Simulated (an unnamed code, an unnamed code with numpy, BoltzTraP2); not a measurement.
# Band extrema and thermoelectric coefficients of PbO (invented, zincblende type), part 2 of 3

How do electrons and holes move in PbO (invented, zincblende type)? Find the band edges, their curvature and the transport coefficients against doping.

unnamed code; DFT PBE, scalar-relativistic, plane waves, PAW.

So far, gap on the ground-state mesh (eV): step 3 (rough relaxation) 0.520; step 5 (tight relaxation) 0.521. The relaxed cell has a = 5.664 Å (conventional setting).

## Step 6: Band mesh and path

Transport needs the bands over the whole zone. They are solved at fixed density on 20×20×20 points, with empty bands.

input.yaml

```yaml
crystal:
  lattice:
    - [0.0, 2.8319046313, 2.8319046313]
    - [2.8319046313, 0.0, 2.8319046313]
    - [2.8319046313, 2.8319046313, 0.0]
  atoms:
    - { symbol: Pb, position: [0.0, 0.0, 0.0] }
    - { symbol: O, position: [0.75, 0.75, 0.75] }
kpoints:
  mp_grid: { grid: [12, 12, 12] }
  band_path:
    path:
      - [[0.0, 0.0, 0.0], [-0.5, -0.5, 0.0], [-0.375, -0.375, 0.25]]
      - [[-0.375, 0.0, 0.375], [0.0, 0.0, 0.0], [0.0, 0.0, 0.5], [-0.5, -0.25, 0.25], [-0.5, -0.5, 0.0]]
    npoints: 8
hamiltonian:
  xc: pbe
scf:
  occupations: { method: gaussian, width: 0.01 }
  n_extra_bands: 8
output:
  eigenvalues: true
  boltztrap: { nscf_kmesh: [20, 20, 20] }
checkpoint:
  read: start.run
  write: ck
  compress: false
  write_wavefunctions: false
  write_every: 100000
```

The run is started by

```bash
$ dft run input.yaml --threads 2 --pin off --max-ram 5120MiB --backend cpu --events-out ev --progress --plain --runs-dir out
```

Numbers of over 12 decimals in the logs are rounded to 6 here.

The program printed:

```text
Warning: checkpoint.read: basis.xc_grid differs: saved 2, current 1 (points along each axis for each point of the dense box; where the key is left out runs that use forces, runs that use the stress, dielectric runs by a finite field, finite-displacement phonons, runs of phonons.displacement_patterns under a GGA or a meta-GGA, phonons by method: dfpt, dielectric runs by the response, runs on support functions, runs on [...]
[...]
Crystal: 2 atoms, lattice volume = 45.422 Å³
Basis set: ecut = 420 eV, 893 PW (Γ)
Bands: 18, of which v1, the nominal top of the filled ones, is band 10 counted from 1 (9 counted from 0)
Symmetry: 24 space group operations
[...]
k-points: 72 of 1728 (time reversal used)
[...]
SCF iter   2: F=-12473.162474 eV  HF=-12473.162474 eV  |F-HF|=8.19e-11  |Δ(HF+E_count)|=   2.69e-9  Δρ=7.36e-7  dr2=1.72e-10  ethr=1.00e-12  ⟨swp⟩=5.9  Hψ=4971  notcnv=0
SCF 1 converged in 2 iterations: F = -12473.162474 eV  dr2 = 1.72e-10
[...]
NSCF: frozen V_eff on 50 k-points
[...]
SCF converged after 2 iterations
Free energy (F): -12473.162474 eV
[...]
Internal energy: -12473.162474 eV  (E = F + TS)
E sigma→0 (E₀):  -12473.162474 eV
Fermi energy:    7.553781 eV
[...]
--- Band table (eV; the first three rows and the last of 72) ---
  k-point 0: bands = [... 6 lower, 0.4761, 5.1694, 5.1694, 5.1694, 12.4735, 12.4735, 12.4735, 15.2792, ... 4 higher]
  k-point 1: bands = [... 6 lower, 0.4240, 5.1371, 5.1371, 5.1934, 11.8926, 12.5050, 12.5050, 15.9391, ... 4 higher]
  k-point 2: bands = [... 6 lower, 0.2766, 5.0509, 5.0509, 5.2427, 10.9718, 12.5778, 12.5778, 16.6717, ... 4 higher]
  k-point 71: bands = [... 6 lower, -0.3718, 3.6459, 3.7077, 7.2932, 9.7603, 10.5294, 12.4419, 15.9339, ... 4 higher]
```

The job ended after 9.6 s (2 threads of Arm Neoverse V2, shared host; peak memory 0.34 GiB; 19 s of CPU time).

The electronic bands at the labelled points (eV, zero at the Fermi level of the run; v1 is the highest filled band, c1 the lowest empty one):

```csv
point,v3,v2,v1,c1,c2,c3
Γ,-2.38,-2.38,-2.38,4.92,4.92,4.92
X,-3.57,-3.57,-0.44,0.26,5.49,5.49
U,-4.13,-3.33,-0.51,1.48,3.81,5.40
jump to K,-4.13,-3.33,-0.51,1.48,3.81,5.40
Γ,-2.38,-2.38,-2.38,4.92,4.92,4.92
L,-2.83,-2.83,-2.40,2.18,5.12,5.12
W,-3.91,-3.85,-0.26,2.21,2.98,4.89
X,-3.57,-3.57,-0.44,0.26,5.49,5.49
```

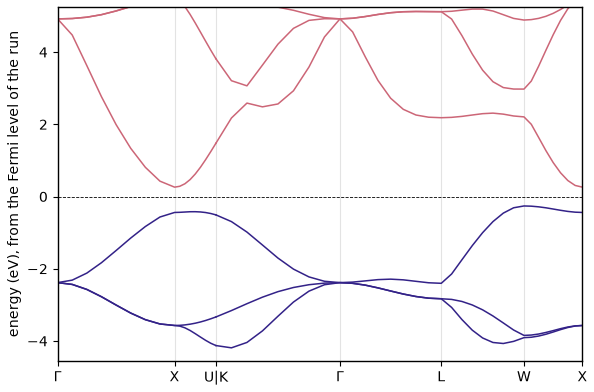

Electronic bands along the path; lines of filled and empty bands in two colours.

The path shows an indirect gap of 0.52 eV (valence top at W, conduction bottom at X). The least direct gap is 0.70 eV.

## Step 7: Curvature at the band edges

The curvature is taken from levels at small steps around each extremum, in 13 directions and at two step lengths.

input.yaml, the sections that differ from step 6:

```yaml
kpoints:
  mp_grid: { grid: [12, 12, 12] }
output:
  eigenvalues: true
  eigenstates:
    kpoints:
      - [0.0, -0.5, -0.5]
      - [0.0, -0.496394307, -0.496394307]
      - [0.003605693, -0.5, -0.496394307]
      - [0.003605693, -0.496394307, -0.5]
      - [0.00254961, -0.49745039, -0.49490078]
      - [-0.00254961, -0.49745039, -0.5]
      - [0.00254961, -0.49490078, -0.49745039]
      - [-0.00254961, -0.5, -0.49745039]
      [... 98 more points cut here ...]
# crystal, hamiltonian, scf, checkpoint: as in step 6
```

The program printed:

```text
[...]
Crystal: 2 atoms, lattice volume = 45.422 Å³
Basis set: ecut = 420 eV, 893 PW (Γ)
Bands: 18, of which v1, the nominal top of the filled ones, is band 10 counted from 1 (9 counted from 0)
Symmetry: 24 space group operations
[...]
k-points: 72 of 1728 (time reversal used)
[...]
SCF iter   2: F=-12473.162474 eV  HF=-12473.162474 eV  |F-HF|=8.19e-11  |Δ(HF+E_count)|=   2.69e-9  Δρ=7.36e-7  dr2=1.72e-10  ethr=1.00e-12  ⟨swp⟩=5.9  Hψ=4971  notcnv=0
SCF 1 converged in 2 iterations: F = -12473.162474 eV  dr2 = 1.72e-10
[...]
SCF converged after 2 iterations
Free energy (F): -12473.162474 eV
[...]
Internal energy: -12473.162474 eV  (E = F + TS)
E sigma→0 (E₀):  -12473.162474 eV
Fermi energy:    7.553781 eV
[...]
--- Band table (eV; the first three rows and the last of 72) ---
  k-point 0: bands = [... 6 lower, 0.4761, 5.1694, 5.1694, 5.1694, 12.4735, 12.4735, 12.4735, 15.2792, ... 4 higher]
  k-point 1: bands = [... 6 lower, 0.4240, 5.1371, 5.1371, 5.1934, 11.8926, 12.5050, 12.5050, 15.9391, ... 4 higher]
  k-point 2: bands = [... 6 lower, 0.2766, 5.0509, 5.0509, 5.2427, 10.9718, 12.5778, 12.5778, 16.6717, ... 4 higher]
  k-point 71: bands = [... 6 lower, -0.3718, 3.6459, 3.7077, 7.2932, 9.7603, 10.5294, 12.4419, 15.9339, ... 4 higher]
```

Run time: 6 s. Hardware: 2 threads; peak memory 0.34 GiB.

Numbers from this step:

- gap: 0.5211 eV
- least direct gap at the extrema: 0.7011 eV

Principal masses from central differences at 0.008 and 0.03 1/Å; none where several bands meet, where no mass tensor could be fitted or where the gap at the point is too small for a parabola. Band extrema:

```csv
band,point,k1,k2,k3,valleys in the zone,degeneracy,E - E_VBM (eV),direct gap there (eV),m1 (m_e),m2 (m_e),m3 (m_e),DOS mass of one valley (m_e),conductivity mass (m_e),non-parabolicity (1/eV)
conduction,X,0,-0.5,-0.5,3,1,0.5211,0.7011,0.387,0.391,0.391,0.39,0.39,-
valence,W,0.25,-0.5,-0.25,6,1,0,2.467,0.73,0.73,3,1.17,0.977,-
```

Cartesian directions of the cell. Directional masses, by row:

```csv
band,point,branch from the edge,offset from the edge (eV),m along 100 (m_e),m along 010 (m_e),m along 001 (m_e),m along 110 (m_e),m along 101 (m_e),m along 011 (m_e),m along 111 (m_e)
conduction,X,1,0,0.387,0.391,0.391,0.389,0.389,0.391,0.39
valence,W,1,0,0.73,2.99,0.73,1.17,0.729,1.17,0.98
```

The band alignment (eV, zero at the valence-band maximum):

```csv
,energy (eV)
conduction X,0.52
valence W,0.00
```

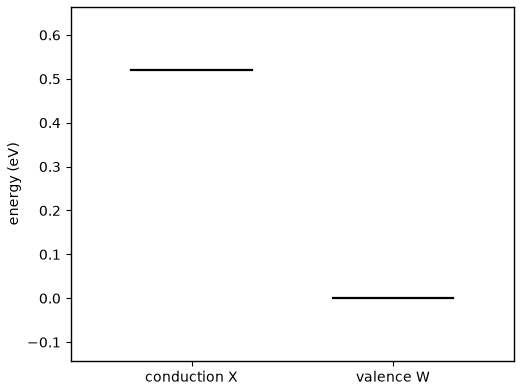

Band alignment.

The refined gap is 0.521 eV, within a few meV of the value on the ground-state mesh. Spin–orbit coupling is left out, and with these heavy atoms it can move the edges and change the masses.

## Step 8: Transport from the interpolated bands

The bands are interpolated by star functions and summed on a fine mesh. With rigid bands and one relaxation time τ, the Seebeck coefficient is free of τ and the conductivities scale with it.

This step: DFT PBE, scalar-relativistic, plane waves, PAW (unnamed code with numpy post-processing).

Numbers from this step:

```yaml
hole_density_of_states_mass_at_300_k: 3.97 m_e, all valleys
electron_density_of_states_mass_at_300_k: 0.826 m_e, all valleys; rough where light
gap_used: 0.5211 eV
```

Rigid bands, constant relaxation time; rows that the mesh does not resolve are left out; x, y and z agree. Transport, by row, the first 40 of 48 rows:

```csv
T (K),"doping (cm^-3, + holes)",mu - E_VBM (eV),S x (uV/K),sigma/tau x (1/(Ω m s)),kappa_e/tau x (W/(m K s)),S² sigma/tau x (W/(m K² s)),"R_H, B along z (cm³/C)",Lorenz number (1e-8 V²/K²),conductivity mass (m_e),minority/majority carriers,mean S with tau ~ 1/DOS (uV/K)
300,-1.00e21,0.9212,-26.9,5.90e19,4.26e14,4.27e10,-0.00621,2.41,0.478,6.70e-17,-13.6
300,-3.00e20,0.708,-56.2,1.94e19,1.35e14,6.13e10,-0.0208,2.31,0.436,8.50e-13,-34.4
300,-1.00e20,0.608,-106.6,6.75e18,4.31e13,7.68e10,-0.0624,2.13,0.417,1.20e-10,-73.9
300,-3.00e19,0.5471,-187,2.06e18,1.22e13,7.22e10,-0.208,1.97,0.41,4.30e-9,-145.4
300,-1.00e19,0.5095,-273.7,6.92e17,3.94e12,5.19e10,-0.625,1.9,0.407,5.50e-8,-227.7
300,-3.00e18,0.4751,-374.5,2.08e17,1.17e12,2.92e10,-2.08,1.87,0.406,6.90e-7,-326.6
300,-1.00e18,0.4457,-468.3,6.94e16,3.88e11,1.52e10,-6.25,1.86,0.406,6.50e-6,-419.8
300,-1.00e17,0.3858,-665.7,6.95e15,4.13e10,3.08e9,-62.4,1.98,0.406,6.60e-4,-617.5
300,1.00e17,0.1963,866,2.77e15,2.18e10,2.08e9,53.8,2.63,1.02,6.60e-4,778.8
300,1.00e18,0.1368,671.2,2.76e16,1.54e11,1.24e10,5.43,1.86,1.02,6.60e-6,616.1
300,3.00e18,0.1083,576.7,8.28e16,4.62e11,2.76e10,1.81,1.86,1.02,7.30e-7,521.9
300,1.00e19,0.0768,473.3,2.76e17,1.54e12,6.18e10,0.543,1.86,1.02,6.50e-8,418.6
300,3.00e19,0.0476,379.5,8.27e17,4.63e12,1.19e11,0.181,1.87,1.02,7.00e-9,325.2
300,1.00e20,0.0134,278.8,2.74e18,1.56e13,2.13e11,0.0542,1.89,1.03,5.60e-10,225.7
300,3.00e20,-0.0234,192.4,8.12e18,4.76e13,3.00e11,0.0179,1.95,1.04,4.50e-11,141.7
300,1.00e21,-0.0803,112.8,2.58e19,1.61e14,3.27e11,0.00525,2.08,1.09,1.50e-12,66.5
600,-1.00e21,0.9151,-53.3,5.85e19,8.14e14,1.66e11,-0.00622,2.32,0.481,1.30e-8,-28.5
600,-3.00e20,0.6959,-105.6,1.91e19,2.44e14,2.13e11,-0.0208,2.13,0.443,2.90e-6,-70.3
600,-1.00e20,0.5833,-177.2,6.59e18,7.81e13,2.07e11,-0.0624,1.98,0.428,7.80e-5,-134.2
600,-3.00e19,0.4996,-270.6,2.01e18,2.37e13,1.47e11,-0.208,1.97,0.422,0.0013,-223.7
600,-1.00e19,0.4371,-355.7,6.82e17,1.09e13,8.63e10,-0.61,2.66,0.418,0.013,-312.3
600,-3.00e18,0.3786,-399.9,2.39e17,1.24e13,3.82e10,-1.66,8.64,-,0.12,-400.4
600,-1.00e18,0.3446,-329.2,1.39e17,1.84e13,1.51e10,-2.46,22,-,0.44,-443.4
600,-1.00e17,0.3255,-213.7,1.11e17,2.24e13,5.08e9,-2.52,33.5,-,0.92,-457
600,1.00e17,0.3211,-178,1.07e17,2.32e13,3.39e9,-2.45,36,-,0.92,-458
600,1.00e18,0.302,9.3,9.74e16,2.53e13,8480000,-1.74,43.3,-,0.44,-448.2
600,3.00e18,0.2686,337.9,1.12e17,2.21e13,1.28e10,-0.0602,32.8,-,0.12,-333
600,1.00e19,0.2121,517.4,2.61e17,1.16e13,6.98e10,0.418,7.43,1.1,0.014,158.7
600,3.00e19,0.1554,465,7.48e17,1.05e13,1.62e11,0.169,2.34,1.13,0.0015,364.2
600,1.00e20,0.0914,367.3,2.47e18,2.53e13,3.33e11,0.0516,1.71,1.14,1.30e-4,311.7
600,3.00e20,0.0293,275.8,7.32e18,7.32e13,5.57e11,0.0171,1.67,1.16,1.40e-5,226.6
600,1.00e21,-0.0503,180.4,2.34e19,2.39e14,7.63e11,0.00498,1.7,1.2,8.70e-7,140
900,-1.00e21,0.9045,-78.2,5.78e19,1.15e15,3.54e11,-0.00623,2.22,0.487,1.00e-5,-44.4
900,-3.00e20,0.6744,-144.9,1.87e19,3.46e14,3.93e11,-0.0208,2.05,0.452,6.60e-4,-102.2
900,-1.00e20,0.5442,-221,6.50e18,1.35e14,3.17e11,-0.0613,2.3,0.438,0.011,-176.5
900,-3.00e19,0.443,-274.7,2.28e18,1.15e14,1.72e11,-0.168,5.6,-,0.12,-259.7
900,-1.00e19,0.3891,-235.3,1.33e18,1.59e14,7.38e10,-0.253,13.3,-,0.44,-303.8
900,-3.00e18,0.3664,-179.1,1.11e18,1.85e14,3.57e10,-0.266,18.4,-,0.78,-317.9
900,-1.00e18,0.3597,-156.8,1.06e18,1.92e14,2.62e10,-0.264,20,-,0.92,-321
900,-1.00e17,0.3568,-146,1.04e18,1.95e14,2.23e10,-0.262,20.7,-,0.99,-322.2
```

Mean of the diagonal. Seebeck coefficient against p-type doping:

```csv
p-type doping (cm^-3),300 K (μV/K),600 K (μV/K),900 K (μV/K)
1.0e17,866,-178,-144
1.0e18,671,9.3,-132
3.0e18,577,338,-105
1.0e19,473,517,1
3.0e19,380,465,243
1.0e20,279,367,373
3.0e20,192,276,315
1.0e21,113,180,218
```

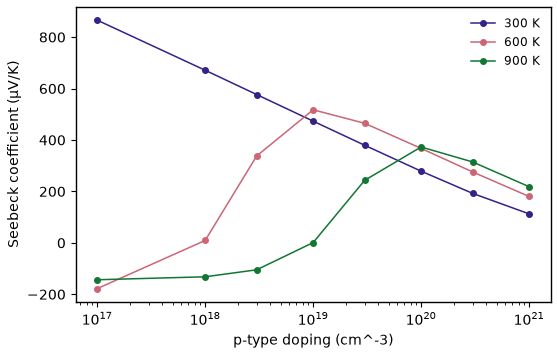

Seebeck coefficient against p-type doping.

The density of states has structure finer than the step of the table below, so its rows give means over 0.2 eV, whole bins alone (the curve runs from -1.5 to 2.02 eV). Peaks (eV: height): -0.18: 1.75.

Table of density of states by energy, zero at the valence-band maximum; means over each step:

```csv
energy (eV),density of states (states/eV/cell)
-1.4,0.864
-1.2,0.940
-1.0,1.00
-0.8,1.08
-0.6,1.16
-0.4,1.29
-0.2,1.42
0.0,0.268
0.2,0
0.4,0
0.6,0.0618
0.8,0.144
1.0,0.212
1.2,0.283
1.4,0.356
1.6,0.441
1.8,0.550
```

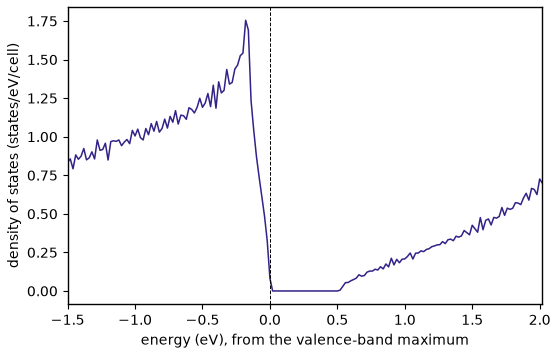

Density of states, plotted against energy.

The hot, lightly doped rows show conduction by both carriers. Its onset is set by the gap, which a semilocal level does not get right.

Settings: bands on 20×20×20 points, 1607 star functions (5 a point), sums on 120×120×120; no shift of the gap.

The thermal density-of-states mass of electrons, 0.83 mₑ, agrees with 0.81 mₑ from the curvature and the valley count.

[end of part 2 of 3]

[Launcher and loader lines and one remark on files are left out of these logs.]

[Logs are printed without paths, hosts, clocks, repeated set-up lines and the standing remarks that a program may print on its own settings, such as how far it seeks lower states.]

[Hosts, paths, dates, database ids (printed as entryN), source tags and the programs' standing remarks are cut or masked in the printed files.]
